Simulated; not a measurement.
Molecular dynamics, with input and output: AlN2H7F2 (part 2 of 4)

Continued. System: AlN2H7F2. Method: UKS CAM-B3LYP-D4/6-31G. It belongs to a series of runs on one base structure; here: dynamics from the highest image of the converged band.

Geometry of the input (Å):
```
Al -0.4421  -0.1518  -0.5597
H  0.1595  0.2186  -2.3467
F  -0.6251  -1.8541  -0.7445
F  -1.7914  0.9200  -0.5679
H  0.0234  -0.1153  2.0454
N  -0.7577  -0.4053  1.4645
H  0.9612  0.5059  -1.7082
N  1.3507  0.5878  -0.4505
H  -0.9488  -1.3999  1.5728
H  -1.5898  0.1491  1.6594
H  2.1518  0.0016  -0.2276
H  1.5081  1.5430  -0.1370
```

**Log, continued**
```
md step   105: t =    52.50 fs  T =   957.8 K  F+E_penalty+E_count = -15124.54479350 eV  E_kin = 1.238047 eV  conserved = -15123.30674606 eV  (25 SCF iters, 3 dispersion substeps)
md step   106: t =    53.00 fs  T =   952.8 K  F+E_penalty+E_count = -15124.53812194 eV  E_kin = 1.231642 eV  conserved = -15123.30648041 eV  (25 SCF iters, 3 dispersion substeps)
md step   107: t =    53.50 fs  T =   950.3 K  F+E_penalty+E_count = -15124.53447744 eV  E_kin = 1.228388 eV  conserved = -15123.30608896 eV  (25 SCF iters, 3 dispersion substeps)
md step   108: t =    54.00 fs  T =   954.2 K  F+E_penalty+E_count = -15124.53930530 eV  E_kin = 1.233356 eV  conserved = -15123.30594934 eV  (28 SCF iters, 3 dispersion substeps)
md step   109: t =    54.50 fs  T =   965.8 K  F+E_penalty+E_count = -15124.55459807 eV  E_kin = 1.248402 eV  conserved = -15123.30619655 eV  (26 SCF iters, 3 dispersion substeps)
md step   110: t =    55.00 fs  T =   982.5 K  F+E_penalty+E_count = -15124.57668374 eV  E_kin = 1.269977 eV  conserved = -15123.30670694 eV  (25 SCF iters, 3 dispersion substeps)
md step   111: t =    55.50 fs  T =   998.6 K  F+E_penalty+E_count = -15124.59797918 eV  E_kin = 1.290759 eV  conserved = -15123.30722060 eV  (26 SCF iters, 3 dispersion substeps)
md step   112: t =    56.00 fs  T =  1008.4 K  F+E_penalty+E_count = -15124.61092105 eV  E_kin = 1.303433 eV  conserved = -15123.30748820 eV  (25 SCF iters, 3 dispersion substeps)
md step   113: t =    56.50 fs  T =  1009.2 K  F+E_penalty+E_count = -15124.61180914 eV  E_kin = 1.304430 eV  conserved = -15123.30737947 eV  (26 SCF iters, 3 dispersion substeps)
md step   114: t =    57.00 fs  T =  1002.6 K  F+E_penalty+E_count = -15124.60290476 eV  E_kin = 1.295996 eV  conserved = -15123.30690849 eV  (25 SCF iters, 3 dispersion substeps)
md step   115: t =    57.50 fs  T =   994.9 K  F+E_penalty+E_count = -15124.59221355 eV  E_kin = 1.285979 eV  conserved = -15123.30623496 eV  (25 SCF iters, 3 dispersion substeps)
these checks for a lower state are left out or cut short: starts, cluster_reference, orbital_swaps, neighbouring_geometries, increment
864 factors; integrals over basis functions are off by at most 1.2e-3 eV
354 factors; integrals over basis functions are off by at most 8.1e-7 eV
mean field -15124.44852005 eV, -555.8132313926 hartree, gradient 2.9e-5 eV, S^2 0.000000; 0 other end points of the search recorded, 0 dependent functions left out
the calculation of the forces begins
reference -15124.44867602 eV, -555.8132371242 hartree; 26, 26 occupied and 37, 37 virtual orbitals, 864 factors
864 factors; integrals over basis functions are off by at most 1.2e-3 eV
354 factors; integrals over basis functions are off by at most 8.1e-7 eV
mean field -15124.44852005 eV, -555.8132313926 hartree, gradient 2.9e-5 eV, S^2 0.000000; 1 other end points of the search recorded, 0 dependent functions left out
the calculation of the forces begins
reference -15124.44867602 eV, -555.8132371242 hartree; 26, 26 occupied and 37, 37 virtual orbitals, 864 factors
md step   116: t =    58.00 fs  T =   994.0 K  F+E_penalty+E_count = -15124.59065050 eV  E_kin = 1.284898 eV  conserved = -15123.30575230 eV  (27 SCF iters, 3 dispersion substeps)
```

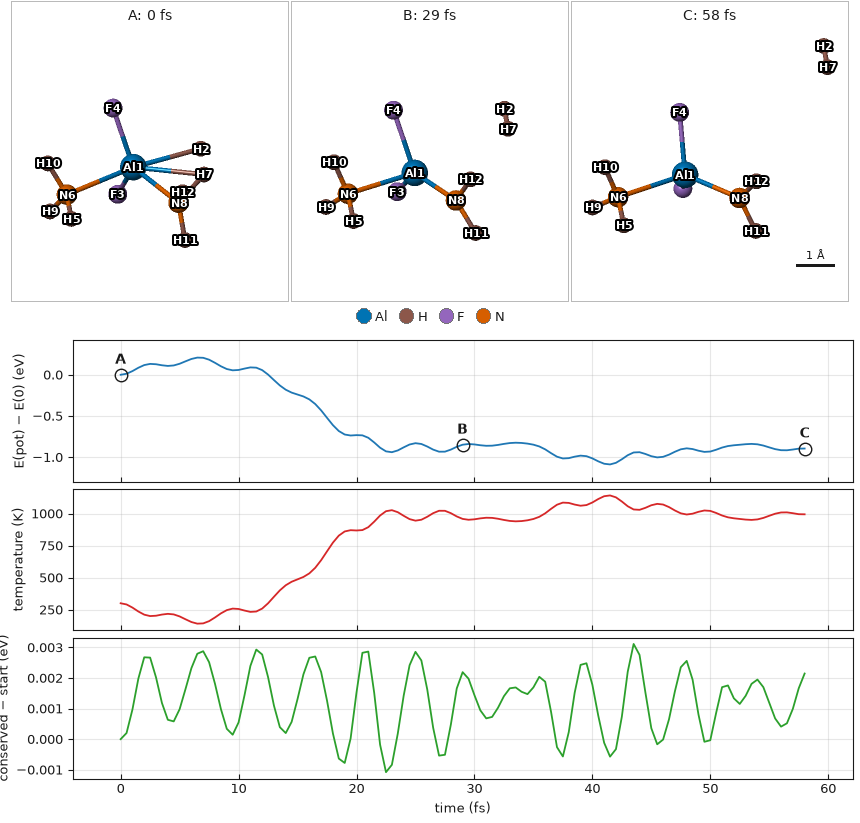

Fig. 1: Frames of the molecular dynamics (ball-and-stick, seen at a tilt) above the curves, on which the letters mark them. The trajectory kept here has 117 frames over 58 fs. The temperature starts at 300 K, ranges from 141 to 1141 K and averages 1012 K over the second half. The potential energy ends 0.895 eV below its first value. The conserved quantity stays within 0.0042 eV. After an unweighted best fit of the last frame on the first, the root-mean-square displacement is 1.45 Å, and H7 has moved furthest (3.19 Å).

```
Total energy: -15124.59080647 eV, -555.8184603219 hartree
Atom 0 at    -0.361926    -0.190827    -0.199296 Å, force     1.570830     0.024933    -1.301569 eV/Å
Atom 1 at    -1.132462     0.595992    -5.885012 Å, force    -1.386004    -0.048718    -0.984461 eV/Å
Atom 2 at    -0.614760    -1.721334    -0.956468 Å, force     0.243751     0.065595     0.675675 eV/Å
Atom 3 at    -1.583878     0.829389    -0.733427 Å, force    -0.939365     0.737179     0.221480 eV/Å
Atom 4 at    -0.086851    -0.292896     2.347336 Å, force    -0.567133    -0.381684    -0.436735 eV/Å
Atom 5 at    -0.910662    -0.448072     1.736178 Å, force     1.008553    -1.044462     0.202908 eV/Å
Atom 6 at    -0.557400     0.616779    -5.479064 Å, force     1.385601     0.048013     0.988235 eV/Å
Atom 7 at     1.295306     0.608584    -0.401525 Å, force    -1.369414    -2.533438     1.079062 eV/Å
Atom 8 at    -1.370204    -1.361600     1.915147 Å, force     0.567341     0.601693    -0.167332 eV/Å
Atom 9 at    -1.568873     0.278849     1.908947 Å, force    -0.893024     0.911839     0.121267 eV/Å
Atom 10 at     2.137081     0.065052    -0.445926 Å, force     0.304740    -0.216917    -0.122549 eV/Å
Atom 11 at     1.486503     1.558705    -0.492325 Å, force     0.074123     1.835968    -0.275981 eV/Å
Dipole moment:     0.199521    -0.010218     1.663770 e Å
```

**Trajectory as extended XYZ (Å, eV, eV/Å), 38 of the 117 frames kept, from step=0 to step=116**
```
12
Properties=species:S:1:pos:R:3:forces:R:3 step=0 time_fs=0.0 energy=-15123.69568 temperature=300.0
Al   -0.4421   -0.1518   -0.5597   -0.0140   0.0039  -0.0040
H     0.1595    0.2186   -2.3467   -0.0116  -0.0081  -0.0018
F    -0.6251   -1.8541   -0.7445    0.0016  -0.0082   0.0007
F    -1.7914    0.9200   -0.5679    0.0085   0.0019  -0.0013
H     0.0234   -0.1153    2.0454    0.0066   0.0038   0.0058
N    -0.7577   -0.4053    1.4645   -0.0067  -0.0040  -0.0050
H     0.9612    0.5059   -1.7082    0.0145   0.0052   0.0184
N     1.3507    0.5878   -0.4505    0.0023   0.0120  -0.0089
H    -0.9488   -1.3999    1.5728    0.0007  -0.0018  -0.0035
H    -1.5898    0.1491    1.6594    0.0002   0.0009   0.0016
H     2.1518    0.0016   -0.2276   -0.0015  -0.0032  -0.0028
H     1.5081    1.5430   -0.1370   -0.0006  -0.0022   0.0007
12
Properties=species:S:1:pos:R:3:forces:R:3 step=3 time_fs=1.5 energy=-15123.61077 temperature=235.8
Al   -0.4421   -0.1537   -0.5605    0.2789   0.0341   0.0961
H     0.1243    0.2369   -2.3429    0.1340   0.0085   0.0441
F    -0.6301   -1.8503   -0.7417    0.0222  -0.1392  -0.0752
F    -1.7816    0.9117   -0.5651   -0.2594   0.1855   0.0014
H     0.0383   -0.1437    2.0594   -0.6770   0.0950  -0.4456
N    -0.7619   -0.4009    1.4571    1.3272  -1.4459   0.4588
H     0.9323    0.5117   -1.7193    0.0271  -0.0284  -0.0816
N     1.3514    0.5977   -0.4513   -0.2459  -2.0677  -0.4265
H    -0.9507   -1.4145    1.5891   -0.0008   0.8127  -0.2425
H    -1.5815    0.1440    1.6274   -0.6843   0.5668   0.3106
H     2.1384    0.0014   -0.1897   -0.1348  -0.0038  -0.2127
H     1.5213    1.5074   -0.1381    0.2130   1.9825   0.5732
12
Properties=species:S:1:pos:R:3:forces:R:3 step=6 time_fs=3.0 energy=-15123.56801 temperature=202.8
Al   -0.4419   -0.1557   -0.5612    0.5512   0.0730   0.2163
H     0.0920    0.2553   -2.3382    0.2750   0.0215   0.0697
F    -0.6351   -1.8467   -0.7390    0.0379  -0.2650  -0.1500
F    -1.7721    0.9036   -0.5622   -0.5312   0.3738  -0.0070
H     0.0395   -0.1699    2.0644   -0.8095   0.3305  -0.5221
N    -0.7642   -0.3987    1.4503    1.4421  -1.7556   0.6778
H     0.9040    0.5169   -1.7323    0.0112  -0.0477  -0.1964
N     1.3518    0.6047   -0.4526   -0.2685  -1.9979  -0.2181
H    -0.9528   -1.4128    1.6005   -0.1181   0.8915  -0.3790
H    -1.5866    0.1502    1.6017   -0.5708   0.5743   0.3866
H     2.1225    0.0010   -0.1562   -0.1220  -0.0356  -0.3423
H     1.5386    1.5107   -0.1280    0.1028   1.8372   0.4645
12
Properties=species:S:1:pos:R:3:forces:R:3 step=9 time_fs=4.5 energy=-15123.58277 temperature=213.1
Al   -0.4412   -0.1576   -0.5617    0.8019   0.1273   0.3750
H     0.0655    0.2742   -2.3321    0.3966   0.0308   0.0518
F    -0.6400   -1.8433   -0.7364    0.0474  -0.3775  -0.2250
F    -1.7632    0.8959   -0.5593   -0.7904   0.5559  -0.0354
H     0.0243   -0.1888    2.0589   -0.3136   0.6370  -0.1618
N    -0.7644   -0.3990    1.4446    0.3152  -0.8540   0.4963
H     0.8759    0.5210   -1.7494   -0.0465  -0.0612  -0.3254
N     1.3518    0.6087   -0.4543   -0.0462  -0.0879   0.5365
H    -0.9577   -1.3932    1.6039   -0.3342   0.1968  -0.3591
H    -1.6028    0.1678    1.5840    0.2720   0.0508   0.2627
H     2.1041   -0.0001   -0.1298    0.0398  -0.0814  -0.3562
H     1.5575    1.5505   -0.1090   -0.3419  -0.1368  -0.2593
12
Properties=species:S:1:pos:R:3:forces:R:3 step=13 time_fs=6.5 energy=-15123.48740 temperature=141.0
Al   -0.4392   -0.1599   -0.5619    1.1786   0.2242   0.6431
H     0.0438    0.3004   -2.3226    0.4825   0.0334  -0.0797
F    -0.6464   -1.8395   -0.7334    0.0529  -0.4918  -0.3347
F    -1.7528    0.8867   -0.5556   -1.0773   0.7610  -0.1136
H    -0.0031   -0.1920    2.0485    0.5763   0.8451   0.4675
N    -0.7643   -0.4011    1.4379   -1.0649   0.5649  -0.0584
H     0.8363    0.5244   -1.7838   -0.1974  -0.0823  -0.5031
N     1.3518    0.6142   -0.4550    0.0442   1.3022   1.1413
H    -0.9761   -1.3647    1.5972   -0.5487  -0.9560  -0.1743
H    -1.6132    0.1915    1.5686    0.9750  -0.4537   0.0985
H     2.0816   -0.0043   -0.1064    0.2350  -0.0663  -0.2972
H     1.5705    1.5951   -0.0935   -0.6562  -1.6806  -0.7894
12
Properties=species:S:1:pos:R:3:forces:R:3 step=16 time_fs=8.0 energy=-15123.55074 temperature=189.3
Al   -0.4367   -0.1614   -0.5615    1.5396   0.3129   0.8769
H     0.0392    0.3209   -2.3174    0.4182   0.0161  -0.2866
F    -0.6512   -1.8373   -0.7316    0.0525  -0.5424  -0.4321
F    -1.7464    0.8808   -0.5529   -1.2217   0.8670  -0.2069
H    -0.0121   -0.1741    2.0503    0.5198   0.5790   0.3627
N    -0.7658   -0.4020    1.4330   -0.8761   0.4890   0.0590
H     0.8020    0.5250   -1.8217   -0.3068  -0.0898  -0.6120
N     1.3517    0.6204   -0.4537   -0.1067   0.7259   1.1507
H    -1.0028   -1.3634    1.5873   -0.3653  -0.7911  -0.0905
H    -1.5987    0.1995    1.5600    0.6422  -0.2968   0.0806
H     2.0700   -0.0091   -0.0964    0.2320   0.0410  -0.2789
H     1.5647    1.5908   -0.1003   -0.5277  -1.3109  -0.6229
12
Properties=species:S:1:pos:R:3:forces:R:3 step=19 time_fs=9.5 energy=-15123.64178 temperature=258.4
Al   -0.4329   -0.1627   -0.5603    1.9383   0.4114   1.1495
H     0.0433    0.3416   -2.3185    0.0866  -0.0489  -0.6613
F    -0.6560   -1.8358   -0.7303    0.0498  -0.5580  -0.5408
F    -1.7413    0.8758   -0.5505   -1.2923   0.9211  -0.3276
H    -0.0107   -0.1442    2.0591   -0.0669   0.0205  -0.1823
N    -0.7686   -0.4023    1.4282    0.1263  -0.4328   0.5998
H     0.7614    0.5237   -1.8727   -0.2138  -0.0436  -0.5996
N     1.3515    0.6275   -0.4506   -0.4997  -1.1687   0.7801
H    -1.0369   -1.3780    1.5753    0.0779   0.1397  -0.0629
H    -1.5714    0.2017    1.5533   -0.2459   0.2367   0.1361
H     2.0633   -0.0129   -0.0925    0.1534   0.1820  -0.2750
H     1.5480    1.5604   -0.1196   -0.1137   0.3408  -0.0162
12
Properties=species:S:1:pos:R:3:forces:R:3 step=22 time_fs=11.0 energy=-15123.60639 temperature=232.8
Al   -0.4276   -0.1637   -0.5583    2.2656   0.5143   1.4101
H     0.0485    0.3611   -2.3343   -0.6886  -0.2027  -1.2259
F    -0.6606   -1.8348   -0.7296    0.0486  -0.5409  -0.6416
F    -1.7378    0.8719   -0.5484   -1.2890   0.9238  -0.4573
H    -0.0105   -0.1139    2.0643   -0.4669  -0.4974  -0.5783
N    -0.7712   -0.4031    1.4243    0.7962  -1.0148   0.9782
H     0.7170    0.5217   -1.9361    0.3511   0.1100  -0.3091
N     1.3505    0.6327   -0.4462   -1.0039  -3.1172   0.3044
H    -1.0695   -1.3899    1.5620    0.4587   0.8368   0.0095
H    -1.5491    0.2088    1.5495   -0.9200   0.6197   0.1494
H     2.0600   -0.0129   -0.0945    0.1435   0.2624  -0.2250
H     1.5290    1.5378   -0.1393    0.3046   2.1059   0.5856
12
Properties=species:S:1:pos:R:3:forces:R:3 step=25 time_fs=12.5 energy=-15123.69336 temperature=299.8
Al   -0.4204   -0.1643   -0.5551    2.3773   0.6030   1.5430
H     0.0390    0.3764   -2.3761   -1.2995  -0.3106  -1.5392
F    -0.6652   -1.8345   -0.7297    0.0557  -0.4981  -0.7052
F    -1.7357    0.8691   -0.5469   -1.2180   0.8848  -0.5605
H    -0.0195   -0.0937    2.0579   -0.3370  -0.7382  -0.5101
N    -0.7728   -0.4054    1.4218    0.3040  -0.4249   0.9621
H     0.6802    0.5220   -2.0061    0.8814   0.2328   0.0134
N     1.3480    0.6335   -0.4414   -1.1883  -2.5359   0.3709
H    -1.0926   -1.3851    1.5491    0.5659   0.7844   0.1510
H    -1.5449    0.2280    1.5486   -0.6641   0.2959   0.0096
H     2.0601   -0.0075   -0.1011    0.2840   0.2281  -0.1055
H     1.5156    1.5562   -0.1478    0.2388   1.4788   0.3704
12
Properties=species:S:1:pos:R:3:forces:R:3 step=28 time_fs=14.0 energy=-15123.87717 temperature=440.6
Al   -0.4114   -0.1643   -0.5507    2.2317   0.6523   1.5124
H     0.0038    0.3854   -2.4496   -0.6382  -0.1510  -1.0165
F    -0.6698   -1.8348   -0.7305    0.0785  -0.4279  -0.7237
F    -1.7350    0.8672   -0.5460   -1.0826   0.8081  -0.6176
H    -0.0350   -0.0889    2.0411    0.2501  -0.6464  -0.0194
N    -0.7739   -0.4083    1.4208   -0.8144   0.9260   0.5401
H     0.6603    0.5268   -2.0768    0.2710   0.0882  -0.2237
N     1.3437    0.6306   -0.4360   -1.1211  -0.3736   0.6717
H    -1.1041   -1.3645    1.5394    0.3656   0.0176   0.3209
H    -1.5543    0.2530    1.5478    0.0901  -0.4062  -0.1851
H     2.0664    0.0028   -0.1101    0.4515   0.1579   0.0022
H     1.5069    1.6040   -0.1491   -0.0822  -0.6450  -0.2611
12
Properties=species:S:1:pos:R:3:forces:R:3 step=31 time_fs=15.5 energy=-15123.95894 temperature=505.3
Al   -0.4006   -0.1639   -0.5450    1.9397   0.6442   1.4217
H    -0.0444    0.3912   -2.5445    0.4951   0.0864  -0.2154
F    -0.6742   -1.8355   -0.7322    0.1158  -0.3202  -0.7226
F    -1.7355    0.8663   -0.5458   -0.8850   0.6900  -0.6486
H    -0.0450   -0.0978    2.0240    0.8575  -0.3833   0.5174
N    -0.7763   -0.4098    1.4207   -1.5323   1.9493   0.0060
H     0.6456    0.5334   -2.1526   -0.7769  -0.1380  -0.6932
N     1.3376    0.6269   -0.4295   -0.9533   0.8358   0.7643
H    -1.1079   -1.3439    1.5366    0.0392  -0.8814   0.4335
H    -1.5622    0.2697    1.5432    0.5485  -0.8046  -0.2619
H     2.0820    0.0167   -0.1192    0.4003   0.1918  -0.0159
H     1.4968    1.6396   -0.1554   -0.2486  -1.8701  -0.5854
12
Properties=species:S:1:pos:R:3:forces:R:3 step=34 time_fs=17.0 energy=-15124.12785 temperature=636.0
Al   -0.3882   -0.1629   -0.5383    1.6113   0.5675   1.3713
H    -0.0831    0.3987   -2.6448    0.9637   0.1833   0.1793
F    -0.6785   -1.8366   -0.7346    0.1616  -0.1755  -0.7255
F    -1.7370    0.8662   -0.5463   -0.6367   0.5348  -0.6763
H    -0.0376   -0.1151    2.0172    0.8144  -0.2528   0.5444
N    -0.7809   -0.4084    1.4206   -1.2532   1.6992  -0.0374
H     0.6152    0.5372   -2.2430   -1.1940  -0.2202  -0.8874
N     1.3301    0.6243   -0.4219   -0.6867   0.5521   0.7017
H    -1.1104   -1.3408    1.5429   -0.0508  -0.9388   0.3814
H    -1.5593    0.2701    1.5333    0.4040  -0.6148  -0.1569
H     2.1057    0.0349   -0.1288    0.0797   0.3089  -0.1550
H     1.4816    1.6373   -0.1737   -0.2132  -1.6438  -0.5397
12
Properties=species:S:1:pos:R:3:forces:R:3 step=38 time_fs=19.0 energy=-15124.42067 temperature=860.3
Al   -0.3697   -0.1610   -0.5275    1.0902   0.3608   1.3256
H    -0.1062    0.4142   -2.7743   -0.0329   0.0009  -0.2699
F    -0.6840   -1.8383   -0.7392    0.2360   0.0541  -0.7255
F    -1.7401    0.8670   -0.5483   -0.2609   0.3000  -0.6991
H    -0.0048   -0.1471    2.0234   -0.2234  -0.2501  -0.1361
N    -0.7896   -0.4030    1.4206    0.4474  -0.4186   0.6642
H     0.5386    0.5358   -2.3911   -0.1593  -0.0153  -0.3033
N     1.3185    0.6216   -0.4101   -0.5168  -1.7100   0.3211
H    -1.1142   -1.3629    1.5628    0.1954   0.2537   0.0719
H    -1.5455    0.2536    1.5160   -0.5246   0.3518   0.1736
H     2.1387    0.0694   -0.1475   -0.3362   0.2898  -0.3240
H     1.4554    1.5880   -0.2144    0.0851   0.7829  -0.0985
12
Properties=species:S:1:pos:R:3:forces:R:3 step=41 time_fs=20.5 energy=-15124.43076 temperature=870.9
Al   -0.3548   -0.1591   -0.5182    0.5061   0.1361   1.2410
H    -0.1226    0.4261   -2.8776   -1.5086  -0.2620  -1.0918
F    -0.6878   -1.8396   -0.7437    0.3049   0.2368  -0.7001
F    -1.7428    0.8679   -0.5507    0.0294   0.1293  -0.6877
H     0.0169   -0.1771    2.0266   -0.8173  -0.0811  -0.4675
N    -0.7956   -0.3994    1.4217    1.3413  -1.6167   1.0568
H     0.4754    0.5340   -2.5107    1.3656   0.2599   0.6461
N     1.3088    0.6170   -0.4006   -0.5166  -2.8211   0.0586
H    -1.1130   -1.3764    1.5803    0.2414   0.8851  -0.1578
H    -1.5456    0.2474    1.5065   -0.8698   0.7798   0.3590
H     2.1563    0.1023   -0.1691   -0.3028   0.0449  -0.3197
H     1.4370    1.5643   -0.2488    0.2264   2.3091   0.0631
12
Properties=species:S:1:pos:R:3:forces:R:3 step=44 time_fs=22.0 energy=-15124.58072 temperature=984.6
Al   -0.3395   -0.1572   -0.5079   -0.2853  -0.1305   1.1084
H    -0.1677    0.4331   -3.0020   -0.8919  -0.1472  -0.6616
F    -0.6912   -1.8406   -0.7489    0.3804   0.4167  -0.6485
F    -1.7455    0.8691   -0.5538    0.3083  -0.0240  -0.6526
H     0.0222   -0.2086    2.0204   -0.7549   0.2564  -0.3261
N    -0.7998   -0.3980    1.4243    0.8974  -1.3633   1.0131
H     0.4377    0.5370   -2.6186    0.8091   0.1501   0.3672
N     1.2983    0.6084   -0.3910   -0.2548  -1.0379   0.0910
H    -1.1070   -1.3721    1.5946    0.0266   0.7354  -0.2637
H    -1.5627    0.2564    1.5045   -0.2433   0.3500   0.3648
H     2.1678    0.1362   -0.1974    0.0045  -0.2575  -0.2311
H     1.4228    1.5853   -0.2826    0.0038   1.0517  -0.1611
```

The CAM-B3LYP-D4/6-31G dynamics run behind this (12 atoms in its input) needed 9.8 min of wall time on 2 threads of Arm Neoverse N1, with a peak memory of 0.24 GiB. The command was `dft run input.yaml --threads 2 --pin off --max-ram 3072MiB --backend cpu --events-out ev --progress --plain --runs-dir out`. The host was shared with other jobs. The program was a development build.
